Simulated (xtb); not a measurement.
# Run report: GeHBrClF, molecular dynamics (part 1 of 2)

System: GeHBrClF.
Method: GFN2-xTB, ALPB solvent nitromethane (xtb 6.7.1).

Some settings of this run were made unusual or wrong on purpose. The dynamics carries a metadynamics bias. The geometry: force field.

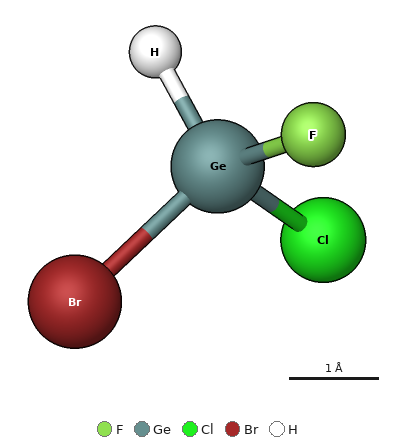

**Figure 1.** The input geometry (ball-and-stick view, seen at a tilt). Sticks mark near contacts. Bond lengths as drawn: Br–Ge 2.28 Å, Cl–Ge 2.15 Å, F–Ge 1.75 Å and Ge–H 1.55 Å.

**What the run reported**

- outcome: finished
- trajectory: 25 frames kept, 96 fs
- electrons treated: 26
- potential energy (a single point apart from the frames shown): −15.948845 hartree
- dispersion energy (a single point apart from the frames shown): −0.003802 hartree
- solvation energy (a single point apart from the frames shown): −0.004972 hartree
- basis functions (a single point apart from the frames shown): 35
- hardware: 1 thread of Intel Xeon (Granite Rapids), 96 GiB of memory available, shared host
- peak memory: 0.068 GiB

**Diagnosis**

Some settings of this run were drawn to be unusual or wrong (accuracy set to 1000). It finished; results that depend on the unusual settings are not reference values. So short a trajectory is not equilibrated.

**The input (start.xyz)**
```
5

F     -0.764300    -0.320500     1.609900
Ge     0.027700     0.081500     0.100100
Cl     1.459200    -1.463100    -0.308400
Br    -1.425000     0.183900    -1.654400
H      0.752300     1.444600     0.211300
```

**File xcontrol**
```
$md
   temp=500
   time=0.1
   step=4
   dump=4
   hmass=4
   shake=2
   sccacc=2
$metadyn
   kpush=0.05
   alp=1.0
$wall
   potential=logfermi
   sphere: 6.1, all
$end
```

Run as:
```bash
xtb start.xyz --gfn2 --acc 1000 --input xcontrol --metadyn 100 --alpb nitromethane --chrg 0 -P 1 > run.log 2> xtb.err
```

**The program's output**
```
* xtb version 6.7.1
   ID    Z sym.   atoms
    1    9 F      1
    2   32 Ge     2
    3   17 Cl     3
    4   35 Br     4
    5    1 H      5
spherical wallpotential with radius    3.2279813 Å

           -------------------------------------------------
          |                Calculation Setup                |
           -------------------------------------------------

          program call               : xtb start.xyz --gfn2 --acc 1000 --input xcontrol --metadyn 100 --alpb nitromethane --chrg 0 -P 1
          coordinate file            : start.xyz
          omp threads                :                     1

           -------------------------------------------------
          |                 G F N 2 - x T B                 |
           -------------------------------------------------

      * Hamiltonian:
        H0-scaling (s, p, d)           1.850000    2.230000    2.230000
        zeta-weighting                 0.500000
      * Dispersion:
        s8                             2.700000
        a1                             0.520000
        a2                             5.000000
        s9                             5.000000
      * Repulsion:
        kExp                           1.500000    1.000000
        rExp                           1.000000
      * Coulomb:
        alpha                          2.000000
        third order                    shell-resolved
        anisotropic                    true
        a3                             3.000000
        a5                             4.000000
        cn-shift                       1.200000
        cn-exp                         4.000000
        max-rad                        5.000000

      * Solvation model:               ALPB
        Solvent                        nitromethane
        Parameter file                 internal GFN2-xTB/ALPB
        Dielectric constant                3.6562E+01
        Reference state                gsolv [1 M gas/solution]
        Free energy shift                  2.4163E-03 Eh       1.5162E+00 kcal/mol
        Temperature                        5.0000E+02 K
        Density                            1.1400E+00 kg/L
        Solvent mass                       6.1040E+01 g/mol
        Interaction kernel             P16
        Born radius scaling (c1)           1.7003E+00
        Born radii integrator          GBOBC
        Born offset                        0.0000E+00 a0       0.0000E+00 AA
        H-bond correction              true
        Ion screening                  false
        Surface tension                    1.0000E-05 Eh       1.5569E+01 dyn/cm
        Grid points                               230 per atom

          ...................................................
          :                      SETUP                      :
          :.................................................:
          :  # basis functions                  35          :
          :  # atomic orbitals                  32          :
          :  # shells                           12          :
          :  # electrons                        26          :
          :  max. iterations                   250          :
          :  Hamiltonian                  GFN2-xTB          :
          :  restarted?                      false          :
          :  GBSA solvation                   true          :
          :  PC potential                    false          :
          :  electronic temp.          300.0000000     K    :
          :  accuracy                 1000.0000000          :
          :  -> integral cutoff          0.2000000E+02      :
          :  -> integral neglect         0.1000000E-04      :
          :  -> SCF convergence          0.1000000E-02 Eh   :
          :  -> wf. convergence          0.1000000E+00 e    :
          :  Broyden damping             0.4000000          :
          :  net charge                          0          :
          :  unpaired electrons                  0          :
          ...................................................

 iter      E             dE          RMSdq      gap      omega  full diag
   1    -15.6002725 -0.156003E+02  0.100E+01    5.20       0.0  T
   2    -15.3671411  0.233131E+00  0.139E+01    6.66       1.0  T
   3    -15.9402959 -0.573155E+00  0.505E+00    5.81       1.0  T
   4    -15.9559924 -0.156964E-01  0.214E+00    5.31       1.0  T
   5    -15.9575239 -0.153154E-02  0.169E+00    5.34       1.0  T
   6    -15.9615837 -0.405979E-02  0.651E-01    5.44       1.0  T
   7    -15.9619840 -0.400345E-03  0.430E-01    5.40       1.0  T
   8    -15.9622188 -0.234726E-03  0.127E-01    5.40       1.0  T

   *** convergence criteria satisfied after 8 iterations ***

         #    Occupation            Energy/Eh            Energy/eV
      -------------------------------------------------------------
         1        2.0000           -1.0855764             -29.5400
       ...           ...                  ...                  ...
         7        2.0000           -0.5368420             -14.6082
         8        2.0000           -0.4973367             -13.5332
         9        2.0000           -0.4953951             -13.4804
        10        2.0000           -0.4742447             -12.9049
        11        2.0000           -0.4700392             -12.7904
        12        2.0000           -0.4605287             -12.5316
        13        2.0000           -0.4567927             -12.4300 (HOMO)
        14                         -0.2584320              -7.0323 (LUMO)
        15                         -0.1675821              -4.5601
        16                         -0.1500026              -4.0818
        17                         -0.1180382              -3.2120
        18                         -0.0182202              -0.4958
       ...                                ...                  ...
        32                          1.4146035              38.4933
      -------------------------------------------------------------
                  HL-Gap            0.1983607 Eh            5.3977 eV
             Fermi-level           -0.3576124 Eh           -9.7311 eV

 SCC (total)                   0 d,  0 h,  0 min,  0.003 sec
 SCC setup                      ...        0 min,  0.000 sec (  3.120%)
 Dispersion                     ...        0 min,  0.000 sec (  0.464%)
 classical contributions        ...        0 min,  0.000 sec (  0.115%)
 integral evaluation            ...        0 min,  0.001 sec ( 20.716%)
 iterations                     ...        0 min,  0.001 sec ( 41.925%)
 molecular gradient             ...        0 min,  0.001 sec ( 31.836%)
 printout                       ...        0 min,  0.000 sec (  1.668%)

         :::::::::::::::::::::::::::::::::::::::::::::::::::::
         ::                     SUMMARY                     ::
         :::::::::::::::::::::::::::::::::::::::::::::::::::::
         :: total energy             -15.948845202729 Eh    ::
         :: total w/o Gsasa/hb       -15.946825453847 Eh    ::
         :: gradient norm              0.029025290803 Eh/a0 ::
         :: HOMO-LUMO gap              5.397669485389 eV    ::
         ::.................................................::
         :: SCC energy               -15.962217590611 Eh    ::
         :: -> isotropic ES            0.005514509463 Eh    ::
         :: -> anisotropic ES         -0.002370451758 Eh    ::
         :: -> anisotropic XC         -0.015562709848 Eh    ::
         :: -> dispersion             -0.003801993532 Eh    ::
         :: -> Gsolv                  -0.004972070039 Eh    ::
         ::    -> Gelec               -0.002952321156 Eh    ::
         ::    -> Gsasa               -0.004393784223 Eh    ::
         ::    -> Ghb                 -0.000042235779 Eh    ::
         ::    -> Gshift               0.002416271120 Eh    ::
         :: repulsion energy           0.013372377963 Eh    ::
         :: add. restraining           0.000000009919 Eh    ::
         :: total charge               0.000000000000 e     ::
         :::::::::::::::::::::::::::::::::::::::::::::::::::::

           -------------------------------------------------
          |                Property Printout                |
           -------------------------------------------------

    * Orbital Energies and Occupations

         #    Occupation            Energy/Eh            Energy/eV
      -------------------------------------------------------------
         1        2.0000           -1.0855764             -29.5400
         2        2.0000           -0.8645337             -23.5252
         3        2.0000           -0.8365646             -22.7641
         4        2.0000           -0.6718817             -18.2828
         5        2.0000           -0.5391414             -14.6708
         6        2.0000           -0.5377266             -14.6323
         7        2.0000           -0.5368420             -14.6082
         8        2.0000           -0.4973367             -13.5332
         9        2.0000           -0.4953951             -13.4804
        10        2.0000           -0.4742447             -12.9049
        11        2.0000           -0.4700392             -12.7904
        12        2.0000           -0.4605287             -12.5316
        13        2.0000           -0.4567927             -12.4300 (HOMO)
        14                         -0.2584320              -7.0323 (LUMO)
        15                         -0.1675821              -4.5601
        16                         -0.1500026              -4.0818
        17                         -0.1180382              -3.2120
        18                         -0.0182202              -0.4958
        19                         -0.0167289              -0.4552
        20                         -0.0162972              -0.4435
        21                         -0.0154870              -0.4214
        22                         -0.0051106              -0.1391
        23                          0.0059275               0.1613
        24                          0.0081178               0.2209
       ...                                ...                  ...
        32                          1.4146035              38.4933
      -------------------------------------------------------------
                  HL-Gap            0.1983607 Eh            5.3977 eV
             Fermi-level           -0.3576124 Eh           -9.7311 eV
```

Timing: the xtb run behind this (5 atoms in its input) took 0.09 s (wall time) on one thread of Intel Xeon 6975P-C (Granite Rapids). The machine was shared with other jobs, which can slow a run.
